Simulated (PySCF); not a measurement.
# C4H7F: NMR shifts at several levels of theory

Aim: compute the NMR shifts of C4H7F (`CC/C=C\F`) at several levels, and see how far they spread and what each costs.

The runs use PySCF 2.14.0, with density-fitted response routines of our own; the level of theory stands in each step. All values are computed, except where a source is named. Atoms count from 0, in the outputs and in this text.

### 1 The starting structure

12 atoms, charge 0, multiplicity 1; geometry from: GFN2-xTB. The atoms were then displaced at random by about 0.01 Å, so the start is not that level's minimum.

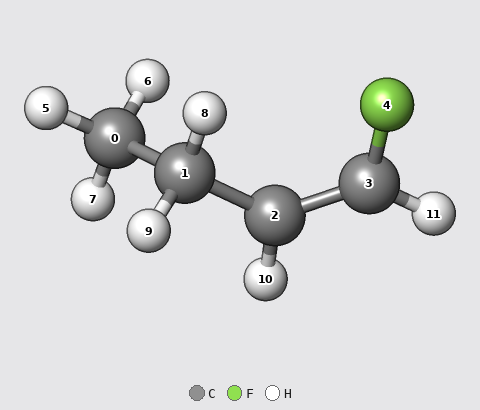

The starting geometry (carbon grey, fluorine green, hydrogen white), atoms numbered.

### 2 Optimising the geometry at PBE0-D3(BJ)/def2-SVP

What the job is given:

```
{"job": {"xc": "PBE0", "basis": "def2-SVP", "d3": "d3bj", "grid": 1, "shake": 0.01, "kind": "geom"}, "charge": 0, "multiplicity": 1}
C     -1.546460    -0.454850     0.022150
C     -0.448550     0.598030    -0.067720
C      0.813270     0.047240     0.473950
C      1.990210    -0.081770    -0.199340
F      2.070610     0.288140    -1.494130
H     -2.495850    -0.004940    -0.371810
H     -1.306050    -1.312680    -0.567210
H     -1.714900    -0.730480     1.043960
H     -0.297590     0.913770    -1.082640
H     -0.727130     1.482530     0.525790
H      0.812390    -0.285330     1.518580
H      2.889740    -0.487930     0.189410
```

Started as:

```bash
$ OMP_NUM_THREADS=1 python probes_run.py task.json out
```

This one command runs all jobs of the session in turn.

The program printed:

```text
step   0  E = -255.97788573  max force = 0.058877
step   1  E = -255.98268494  max force = 0.013071
step   2  E = -255.98207100  max force = 0.013431
step   3  E = -255.98303458  max force = 0.001911
step   4  E = -255.98295539  max force = 0.002028
step   5  E = -255.98310225  max force = 0.000837
step   6  E = -255.98312525  max force = 0.000183
step   7  E = -255.98313525  max force = 0.000261
optimisation converged
```

It took 24 s on 1 thread of Arm Neoverse V2, shared host; peak memory 0.43 GiB.

The steps of the relaxation: (the energy doesn't fall at every step)

| step | energy from step 0 (eV) | largest force component (eV/Å) |
| --- | --- | --- |
| 0 | 0.0000 | 3.0276 |
| 1 | -0.1306 | 0.6721 |
| 2 | -0.1139 | 0.6907 |
| 3 | -0.1401 | 0.0983 |
| 4 | -0.1380 | 0.1043 |
| 5 | -0.1419 | 0.0430 |
| 6 | -0.1426 | 0.0094 |
| 7 | -0.1428 | 0.0134 |

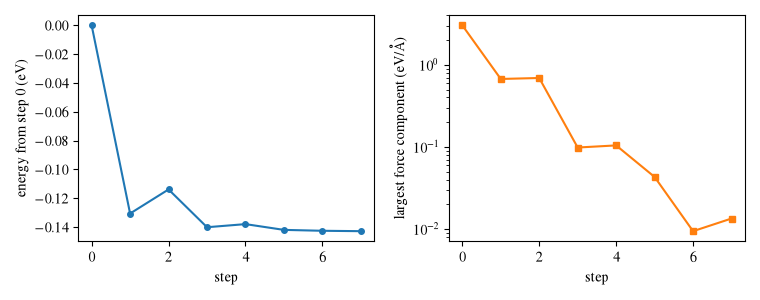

Energy and force, step by step.

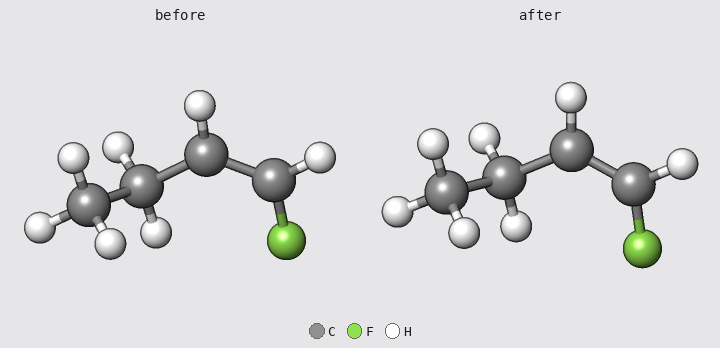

The geometry before (left) and after (right).

Distances of close pairs at the start and the end, largest changes first:

| bond | before (Å) | after (Å) | change (Å) |
| --- | --- | --- | --- |
| C3–H11 | 1.061 | 1.094 | +0.033 |
| C0–H6 | 1.068 | 1.101 | +0.032 |
| C2–C3 | 1.362 | 1.330 | -0.032 |
| C0–H7 | 1.072 | 1.102 | +0.030 |
| C1–H8 | 1.074 | 1.101 | +0.027 |
| C0–H5 | 1.122 | 1.101 | -0.021 |
| C1–C2 | 1.480 | 1.496 | +0.016 |
| C3–F4 | 1.349 | 1.335 | -0.014 |

The next job starts from the end point, and lists it.

| at the end point | value |
| --- | --- |
| point group (found at 0.08 Å tolerance) | C1 |
| rotational constants (GHz, main isotopes) | 11.529, 2.744, 2.490 |
| dipole moment (D) | 1.24 |

### 3 Nuclear shieldings: PBE0/pcSseg-2

What the job is given:

```
{"job": {"kind": "nmr", "xc": "PBE0", "basis": "pcSseg-2", "pop": false}, "charge": 0, "multiplicity": 1}
C     -1.581173    -0.334355     0.128377
C     -0.409202     0.630915    -0.028551
C      0.890044     0.052814     0.434592
C      1.924734    -0.240524    -0.347674
F      1.917332    -0.022542    -1.664859
H     -2.522917     0.128180    -0.204415
H     -1.422002    -1.247015    -0.465785
H     -1.712003    -0.640941     1.178355
H     -0.312856     0.939748    -1.080453
H     -0.617241     1.548954     0.548787
H      1.011716    -0.175346     1.498400
H      2.867988    -0.672951    -0.002157
```

With the program's defaults for keys left out, this is: GIAO PBE0/pcSseg-2 NMR shielding, non-relativistic, gas phase.

The program printed:

```text
coarse grid: 9776 points
cycle   1  E = -256.2151825743  dE =  4.104e-01  |g| = 5.063e-01  |ddm| = 2.209e+00
cycle   2  E = -256.1792165029  dE =  3.597e-02  |g| = 6.726e-01  |ddm| = 7.971e-01
cycle   3  E = -256.2651277017  dE = -8.591e-02  |g| = 7.594e-02  |ddm| = 4.755e-01
cycle   4  E = -256.2662271192  dE = -1.099e-03  |g| = 3.376e-02  |ddm| = 6.964e-02
cycle   5  E = -256.2664752723  dE = -2.482e-04  |g| = 1.032e-02  |ddm| = 2.741e-02
cycle   6  E = -256.2664934509  dE = -1.818e-05  |g| = 4.062e-03  |ddm| = 8.650e-03
cycle   7  E = -256.2664969015  dE = -3.451e-06  |g| = 3.974e-04  |ddm| = 2.415e-03
final grid: 94040 points
cycle   8  E = -256.2670735465  dE = -8.781e-05  |g| = 6.835e-03  |ddm| = 4.461e-02
cycle   9  E = -256.2670692011  dE =  4.345e-06  |g| = 8.241e-03  |ddm| = 9.460e-03
cycle  10  E = -256.2670848569  dE = -1.566e-05  |g| = 1.231e-03  |ddm| = 5.233e-03
cycle  11  E = -256.2670851171  dE = -2.602e-07  |g| = 3.749e-04  |ddm| = 1.106e-03
cycle  12  E = -256.2670851449  dE = -2.772e-08  |g| = 1.068e-04  |ddm| = 2.886e-04
cycle  13  E = -256.2670851472  dE = -2.331e-09  |g| = 3.014e-05  |ddm| = 9.026e-05
cycle  14  E = -256.2670851474  dE = -1.850e-10  |g| = 6.966e-06  |ddm| = 2.334e-05
converged SCF energy = -256.2670851474

GIAO shielding tensors (ppm)
atom      isotropic    diamagn.    paramagn.     s11        s22        s33       span
  0 C      167.149     240.467     -73.319    155.065    162.078    184.303     29.238
  1 C      163.580     240.124     -76.544    146.412    166.599    177.729     31.318
  2 C       60.839     256.853    -196.014    -55.809     91.970    146.354    202.163
  3 C       24.398     248.052    -223.654    -72.343     68.654     76.882    149.225
  4 F      306.024     470.533    -164.509    210.165    275.419    432.488    222.323
  5 H       30.070      28.445       1.624     25.910     27.463     36.836     10.926
  6 H       30.429      29.609       0.820     26.470     28.825     35.993      9.523
  7 H       30.345      29.488       0.857     26.588     28.426     36.021      9.432
  8 H       28.477      30.496      -2.019     24.119     28.261     33.051      8.931
  9 H       29.566      29.423       0.142     24.713     28.010     35.975     11.263
 10 H       26.299      31.776      -5.477     24.430     25.571     28.896      4.466
 11 H       24.562      28.801      -4.239     21.720     24.677     27.290      5.570
```

It took 26 s on 1 thread of Arm Neoverse V2, shared host; peak memory 1.1 GiB.

Shifts follow as δ = σ(reference) − σ, with reference shieldings (ppm) from runs at the same level and on the same kind of geometry: ¹H TMS 31.25, ¹³C TMS 184.1, ¹⁹F CFCl3 175.8. The references are single molecules in the gas phase, so shifts against H2O, NH3, PH3, H3PO4 or CFCl3 are not on the usual liquid scales and can be off by tens of ppm. Atoms listed in one row are averaged.

| atoms | environment | σ (ppm) | δ (ppm) |
| --- | --- | --- | --- |
| C3 | alkene CH | 24.4 | 159.7 |
| C2 | alkene CH | 60.8 | 123.3 |
| C1 | allylic sp3 CH2 | 163.6 | 20.5 |
| C0 | methyl carbon | 167.1 | 17.0 |
| H11 | hydrogen on an alkene CH | 24.56 | 6.68 |
| H10 | hydrogen on an alkene CH | 26.30 | 4.95 |
| H8, H9 | hydrogen on an allylic sp3 CH2 | 29.02 | 2.22 |
| H5, H6, H7 | hydrogen on a methyl carbon | 30.28 | 0.96 |
| F4 | vinylic fluorine | 306.0 | -130.2 |

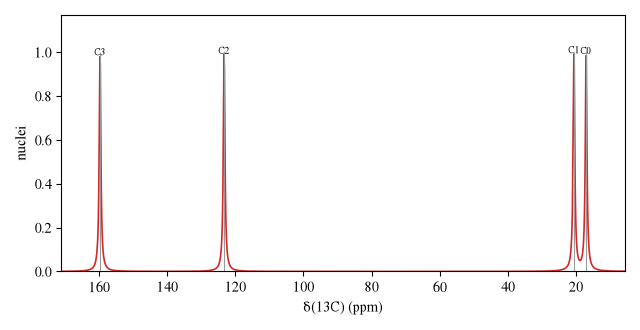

¹³C lines at the computed shifts, without couplings. Lines are broadened to a width of 0.57 ppm (Lorentzian).

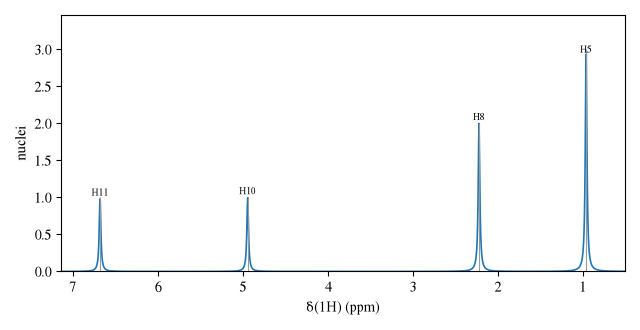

¹H lines at the computed shifts, without couplings. Lines are broadened to a width of 0.02 ppm (Lorentzian).

### 4 Shielding tensors: mPW1PW91/pcSseg-2

The job, as its differences from that of step 3:

```diff
@@ -1,2 +1,2 @@
-{"job": {"kind": "nmr", "xc": "PBE0", "basis": "pcSseg-2", "pop": false}, "charge": 0, "multiplicity": 1}
+{"job": {"kind": "nmr", "xc": "mPW1PW91", "basis": "pcSseg-2", "pop": false}, "charge": 0, "multiplicity": 1}
 C     -1.581173    -0.334355     0.128377
```

Method: GIAO mPW1PW91/pcSseg-2 NMR shielding, non-relativistic, gas phase.

The program printed:

```text
coarse grid: 9776 points
cycle   1  E = -256.4441286632  dE =  4.098e-01  |g| = 5.184e-01  |ddm| = 2.201e+00
cycle   2  E = -256.4073544702  dE =  3.677e-02  |g| = 6.884e-01  |ddm| = 8.025e-01
cycle   3  E = -256.4957622978  dE = -8.841e-02  |g| = 7.584e-02  |ddm| = 4.824e-01
cycle   4  E = -256.4968551748  dE = -1.093e-03  |g| = 3.289e-02  |ddm| = 6.776e-02
cycle   5  E = -256.4970907772  dE = -2.356e-04  |g| = 1.038e-02  |ddm| = 2.659e-02
cycle   6  E = -256.4971093157  dE = -1.854e-05  |g| = 4.150e-03  |ddm| = 8.782e-03
cycle   7  E = -256.4971129572  dE = -3.641e-06  |g| = 3.963e-04  |ddm| = 2.484e-03
final grid: 94040 points
cycle   8  E = -256.4973649429  dE = -8.237e-05  |g| = 5.379e-03  |ddm| = 4.078e-02
cycle   9  E = -256.4973624659  dE =  2.477e-06  |g| = 6.403e-03  |ddm| = 7.288e-03
cycle  10  E = -256.4973718917  dE = -9.426e-06  |g| = 9.408e-04  |ddm| = 4.024e-03
cycle  11  E = -256.4973720318  dE = -1.401e-07  |g| = 3.701e-04  |ddm| = 8.915e-04
cycle  12  E = -256.4973720590  dE = -2.717e-08  |g| = 9.059e-05  |ddm| = 2.767e-04
cycle  13  E = -256.4973720607  dE = -1.702e-09  |g| = 2.517e-05  |ddm| = 7.704e-05
cycle  14  E = -256.4973720608  dE = -1.299e-10  |g| = 5.711e-06  |ddm| = 1.887e-05
converged SCF energy = -256.4973720608

GIAO shielding tensors (ppm)
atom      isotropic    diamagn.    paramagn.     s11        s22        s33       span
  0 C      166.452     240.816     -74.364    154.548    161.381    183.426     28.877
  1 C      162.782     240.185     -77.403    145.664    165.893    176.787     31.123
  2 C       60.128     256.626    -196.498    -56.695     91.084    145.994    202.689
  3 C       23.732     248.266    -224.534    -73.426     68.245     76.376    149.802
  4 F      306.653     470.664    -164.011    211.235    276.655    432.070    220.835
  5 H       30.125      28.447       1.678     25.994     27.527     36.854     10.860
  6 H       30.473      29.646       0.826     26.531     28.884     36.003      9.472
  7 H       30.392      29.512       0.880     26.649     28.487     36.041      9.392
  8 H       28.533      30.516      -1.983     24.190     28.331     33.077      8.887
  9 H       29.616      29.426       0.190     24.798     28.068     35.983     11.186
 10 H       26.362      31.813      -5.452     24.496     25.619     28.970      4.474
 11 H       24.631      28.767      -4.136     21.802     24.744     27.346      5.544
```

It took 25 s on 1 thread of Arm Neoverse V2, shared host; peak memory 1.1 GiB.

In short: δ C3 159.8, C2 123.4, C1 20.7, C0 17.1, H11 6.66, H10 4.93 ppm.

### 5 Shielding tensors: WP04/pcSseg-2

The job, as its differences from that of step 4:

```diff
@@ -1,2 +1,2 @@
-{"job": {"kind": "nmr", "xc": "mPW1PW91", "basis": "pcSseg-2", "pop": false}, "charge": 0, "multiplicity": 1}
+{"job": {"kind": "nmr", "xc": "WP04", "basis": "pcSseg-2", "pop": false}, "charge": 0, "multiplicity": 1}
 C     -1.581173    -0.334355     0.128377
```

With the program's defaults for keys left out, this is: GIAO WP04/pcSseg-2 NMR shielding, non-relativistic, gas phase.

The program printed:

```text
coarse grid: 9776 points
cycle   1  E = -262.2006952101  dE =  3.454e-01  |g| = 8.495e-01  |ddm| = 2.170e+00
cycle   2  E = -262.0484251879  dE =  1.523e-01  |g| = 1.252e+00  |ddm| = 1.408e+00
cycle   3  E = -262.3290699898  dE = -2.806e-01  |g| = 1.525e-01  |ddm| = 9.660e-01
cycle   4  E = -262.3335741107  dE = -4.504e-03  |g| = 5.075e-02  |ddm| = 1.170e-01
cycle   5  E = -262.3340892648  dE = -5.152e-04  |g| = 2.256e-02  |ddm| = 4.402e-02
cycle   6  E = -262.3341905333  dE = -1.013e-04  |g| = 8.521e-03  |ddm| = 1.850e-02
cycle   7  E = -262.3342074064  dE = -1.687e-05  |g| = 1.083e-03  |ddm| = 5.473e-03
cycle   8  E = -262.3342076200  dE = -2.136e-07  |g| = 3.692e-04  |ddm| = 1.146e-03
final grid: 94040 points
cycle   9  E = -262.3389619893  dE = -1.503e-04  |g| = 8.062e-03  |ddm| = 6.267e-02
cycle  10  E = -262.3389495671  dE =  1.242e-05  |g| = 1.111e-02  |ddm| = 1.148e-02
cycle  11  E = -262.3389762377  dE = -2.667e-05  |g| = 1.962e-03  |ddm| = 6.866e-03
cycle  12  E = -262.3389769068  dE = -6.690e-07  |g| = 6.956e-04  |ddm| = 1.686e-03
cycle  13  E = -262.3389770036  dE = -9.682e-08  |g| = 2.912e-04  |ddm| = 5.493e-04
cycle  14  E = -262.3389770212  dE = -1.757e-08  |g| = 5.497e-05  |ddm| = 2.026e-04
cycle  15  E = -262.3389770218  dE = -6.306e-10  |g| = 1.449e-05  |ddm| = 4.387e-05
converged SCF energy = -262.3389770218

GIAO shielding tensors (ppm)
atom      isotropic    diamagn.    paramagn.     s11        s22        s33       span
  0 C      153.734     240.538     -86.804    142.584    148.113    170.505     27.922
  1 C      148.644     240.443     -91.799    131.180    152.783    161.970     30.789
  2 C       48.419     255.775    -207.356    -67.599     76.791    136.064    203.663
  3 C       12.079     249.227    -237.148    -84.140     55.944     64.434    148.574
  4 F      307.932     473.153    -165.221    216.676    289.254    417.867    201.190
  5 H       30.462      28.820       1.642     26.713     28.023     36.651      9.937
  6 H       30.742      30.401       0.340     27.099     29.302     35.824      8.725
  7 H       30.694      30.019       0.675     27.225     28.933     35.924      8.699
  8 H       28.933      31.153      -2.219     24.871     28.868     33.061      8.189
  9 H       29.941      29.855       0.086     25.564     28.541     35.717     10.153
 10 H       26.856      31.920      -5.064     25.004     25.996     29.566      4.562
 11 H       25.140      28.829      -3.689     22.477     25.264     27.678      5.201
```

Run time: 25 s. Hardware: 1 thread of Arm Neoverse V2, shared host; peak memory 1 GiB.

In short: δ C3 160.0, C2 123.7, C1 23.5, C0 18.4, H11 6.47, H10 4.76 ppm.

### 6 NMR shieldings: B97-2/pcSseg-2

The job, as its differences from that of step 5:

```diff
@@ -1,2 +1,2 @@
-{"job": {"kind": "nmr", "xc": "WP04", "basis": "pcSseg-2", "pop": false}, "charge": 0, "multiplicity": 1}
+{"job": {"kind": "nmr", "xc": "B97-2", "basis": "pcSseg-2", "pop": false}, "charge": 0, "multiplicity": 1}
 C     -1.581173    -0.334355     0.128377
```

Method: GIAO B97-2/pcSseg-2 NMR shielding, non-relativistic, gas phase.

The program printed:

```text
coarse grid: 9776 points
cycle   1  E = -256.4177024241  dE =  3.881e-01  |g| = 5.368e-01  |ddm| = 2.215e+00
cycle   2  E = -256.3717558065  dE =  4.595e-02  |g| = 7.365e-01  |ddm| = 8.768e-01
cycle   3  E = -256.4725340771  dE = -1.008e-01  |g| = 8.009e-02  |ddm| = 5.404e-01
cycle   4  E = -256.4737730229  dE = -1.239e-03  |g| = 3.373e-02  |ddm| = 7.121e-02
cycle   5  E = -256.4740213737  dE = -2.484e-04  |g| = 1.135e-02  |ddm| = 2.822e-02
cycle   6  E = -256.4740445294  dE = -2.316e-05  |g| = 4.357e-03  |ddm| = 9.596e-03
cycle   7  E = -256.4740486509  dE = -4.121e-06  |g| = 4.107e-04  |ddm| = 2.662e-03
final grid: 94040 points
cycle   8  E = -256.4712046785  dE = -9.735e-05  |g| = 6.116e-03  |ddm| = 5.404e-02
cycle   9  E = -256.4711989945  dE =  5.684e-06  |g| = 8.614e-03  |ddm| = 9.435e-03
cycle  10  E = -256.4712101800  dE = -1.119e-05  |g| = 7.842e-04  |ddm| = 5.555e-03
cycle  11  E = -256.4712102848  dE = -1.048e-07  |g| = 3.594e-04  |ddm| = 7.172e-04
cycle  12  E = -256.4712103146  dE = -2.978e-08  |g| = 1.293e-04  |ddm| = 2.878e-04
cycle  13  E = -256.4712103187  dE = -4.053e-09  |g| = 1.651e-05  |ddm| = 9.035e-05
cycle  14  E = -256.4712103187  dE = -6.037e-11  |g| = 3.626e-06  |ddm| = 1.502e-05
converged SCF energy = -256.4712103187

GIAO shielding tensors (ppm)
atom      isotropic    diamagn.    paramagn.     s11        s22        s33       span
  0 C      166.019     240.903     -74.885    154.178    160.837    183.040     28.862
  1 C      162.304     240.821     -78.517    145.410    165.470    176.031     30.620
  2 C       62.832     257.161    -194.329    -50.854     93.449    145.902    196.756
  3 C       26.670     248.568    -221.898    -67.203     70.142     77.072    144.275
  4 F      306.838     471.089    -164.252    212.424    278.188    429.901    217.477
  5 H       30.171      28.412       1.758     26.094     27.600     36.818     10.724
  6 H       30.527      29.846       0.681     26.648     28.957     35.976      9.328
  7 H       30.445      29.622       0.823     26.761     28.562     36.013      9.251
  8 H       28.604      30.709      -2.105     24.307     28.430     33.075      8.769
  9 H       29.667      29.524       0.143     24.890     28.161     35.950     11.060
 10 H       26.473      32.005      -5.532     24.634     25.745     29.040      4.406
 11 H       24.701      28.818      -4.118     21.880     24.872     27.350      5.470
```

It took 25 s on 1 thread of Arm Neoverse V2, shared host; peak memory 1.1 GiB.

Key values: δ C3 156.8, C2 120.6, C1 21.2, C0 17.4, H11 6.66, H10 4.89 ppm.

### 7 Shielding tensors: BHandHLYP/pcSseg-2

The job, as its differences from that of step 6:

```diff
@@ -1,2 +1,2 @@
-{"job": {"kind": "nmr", "xc": "B97-2", "basis": "pcSseg-2", "pop": false}, "charge": 0, "multiplicity": 1}
+{"job": {"kind": "nmr", "xc": "BHandHLYP", "basis": "pcSseg-2", "pop": false}, "charge": 0, "multiplicity": 1}
 C     -1.581173    -0.334355     0.128377
```

With the program's defaults for keys left out, this is: GIAO BHandHLYP/pcSseg-2 NMR shielding, non-relativistic, gas phase.

The program printed:

```text
coarse grid: 9776 points
cycle   1  E = -256.3672763624  dE =  5.237e-01  |g| = 4.853e-01  |ddm| = 2.187e+00
cycle   2  E = -256.3738610363  dE = -6.585e-03  |g| = 4.932e-01  |ddm| = 5.602e-01
cycle   3  E = -256.4132018164  dE = -3.934e-02  |g| = 4.785e-02  |ddm| = 2.916e-01
cycle   4  E = -256.4136392321  dE = -4.374e-04  |g| = 1.468e-02  |ddm| = 3.379e-02
cycle   5  E = -256.4136885312  dE = -4.930e-05  |g| = 4.425e-03  |ddm| = 1.400e-02
cycle   6  E = -256.4136931522  dE = -4.621e-06  |g| = 9.083e-04  |ddm| = 3.353e-03
final grid: 94040 points
cycle   7  E = -256.4170507397  dE = -3.678e-05  |g| = 2.779e-03  |ddm| = 3.019e-02
cycle   8  E = -256.4170512523  dE = -5.125e-07  |g| = 2.339e-03  |ddm| = 3.511e-03
cycle   9  E = -256.4170523839  dE = -1.132e-06  |g| = 3.081e-04  |ddm| = 1.427e-03
cycle  10  E = -256.4170523934  dE = -9.488e-09  |g| = 1.751e-04  |ddm| = 2.712e-04
cycle  11  E = -256.4170523984  dE = -4.986e-09  |g| = 1.886e-05  |ddm| = 1.248e-04
cycle  12  E = -256.4170523985  dE = -8.248e-11  |g| = 7.466e-06  |ddm| = 2.808e-05
converged SCF energy = -256.4170523985

GIAO shielding tensors (ppm)
atom      isotropic    diamagn.    paramagn.     s11        s22        s33       span
  0 C      166.806     237.693     -70.886    154.583    162.265    183.571     28.989
  1 C      164.247     237.251     -73.004    148.370    166.953    177.418     29.048
  2 C       59.235     255.040    -195.804    -62.006     91.880    147.832    209.838
  3 C       24.872     246.475    -221.603    -78.256     72.397     80.475    158.730
  4 F      328.132     470.768    -142.636    242.378    302.574    439.444    197.066
  5 H       30.244      28.686       1.558     26.103     27.627     37.002     10.899
  6 H       30.576      29.499       1.077     26.631     28.983     36.115      9.484
  7 H       30.501      29.501       1.000     26.745     28.587     36.170      9.426
  8 H       28.706      30.306      -1.600     24.330     28.471     33.317      8.987
  9 H       29.823      29.531       0.293     25.038     28.230     36.202     11.164
 10 H       26.532      31.727      -5.195     24.651     25.821     29.125      4.475
 11 H       24.841      29.054      -4.213     21.940     24.882     27.702      5.762
```

Wall time 23 s (1 thread of Arm Neoverse V2, shared host); peak memory 1 GiB.

In short: δ C3 159.4, C2 125.0, C1 20.0, C0 17.5, H11 6.61, H10 4.92 ppm.

### 8 Shielding tensors: CAM-B3LYP/pcSseg-2

The job, as its differences from that of step 7:

```diff
@@ -1,2 +1,2 @@
-{"job": {"kind": "nmr", "xc": "BHandHLYP", "basis": "pcSseg-2", "pop": false}, "charge": 0, "multiplicity": 1}
+{"job": {"kind": "nmr", "xc": "CAM-B3LYP", "basis": "pcSseg-2", "pop": false}, "charge": 0, "multiplicity": 1}
 C     -1.581173    -0.334355     0.128377
```

Level: GIAO CAM-B3LYP/pcSseg-2 NMR shielding, non-relativistic, gas phase.

The program printed:

```text
coarse grid: 9776 points
cycle   1  E = -256.3949528030  dE =  5.056e-01  |g| = 5.034e-01  |ddm| = 2.180e+00
cycle   2  E = -256.3876718437  dE =  7.281e-03  |g| = 5.881e-01  |ddm| = 6.348e-01
cycle   3  E = -256.4416771653  dE = -5.401e-02  |g| = 4.939e-02  |ddm| = 3.429e-01
cycle   4  E = -256.4420544531  dE = -3.773e-04  |g| = 1.873e-02  |ddm| = 3.035e-02
cycle   5  E = -256.4421241682  dE = -6.972e-05  |g| = 7.506e-03  |ddm| = 1.742e-02
cycle   6  E = -256.4421357315  dE = -1.156e-05  |g| = 2.003e-03  |ddm| = 5.812e-03
cycle   7  E = -256.4421366731  dE = -9.416e-07  |g| = 5.698e-04  |ddm| = 1.688e-03
final grid: 94040 points
cycle   8  E = -256.4466899312  dE = -6.207e-05  |g| = 3.859e-03  |ddm| = 3.125e-02
cycle   9  E = -256.4466902526  dE = -3.214e-07  |g| = 3.789e-03  |ddm| = 4.586e-03
cycle  10  E = -256.4466929534  dE = -2.701e-06  |g| = 5.910e-04  |ddm| = 2.127e-03
cycle  11  E = -256.4466929916  dE = -3.817e-08  |g| = 2.685e-04  |ddm| = 4.951e-04
cycle  12  E = -256.4466930042  dE = -1.262e-08  |g| = 3.047e-05  |ddm| = 2.015e-04
cycle  13  E = -256.4466930044  dE = -2.071e-10  |g| = 1.114e-05  |ddm| = 4.287e-05
converged SCF energy = -256.4466930044

GIAO shielding tensors (ppm)
atom      isotropic    diamagn.    paramagn.     s11        s22        s33       span
  0 C      165.595     237.155     -71.560    152.933    160.787    183.067     30.134
  1 C      162.479     236.379     -73.900    145.911    165.277    176.251     30.340
  2 C       56.031     254.848    -198.817    -65.256     88.786    144.564    209.820
  3 C       19.843     245.709    -225.866    -81.179     66.484     74.223    155.402
  4 F      314.834     471.044    -156.210    225.218    284.959    434.326    209.109
  5 H       30.128      28.841       1.287     26.016     27.573     36.795     10.780
  6 H       30.469      29.256       1.213     26.554     28.907     35.945      9.391
  7 H       30.382      29.380       1.002     26.676     28.498     35.973      9.298
  8 H       28.563      30.144      -1.581     24.264     28.350     33.074      8.810
  9 H       29.686      29.545       0.140     24.935     28.163     35.959     11.024
 10 H       26.387      31.536      -5.149     24.509     25.666     28.986      4.478
 11 H       24.618      29.076      -4.458     21.796     24.665     27.393      5.597
```

Wall time 31 s (1 thread of Arm Neoverse V2, shared host); peak memory 1.2 GiB.

In short: δ C3 162.7, C2 126.5, C1 20.1, C0 17.0, H11 6.72, H10 4.95 ppm.

[end of part 1 of 2]
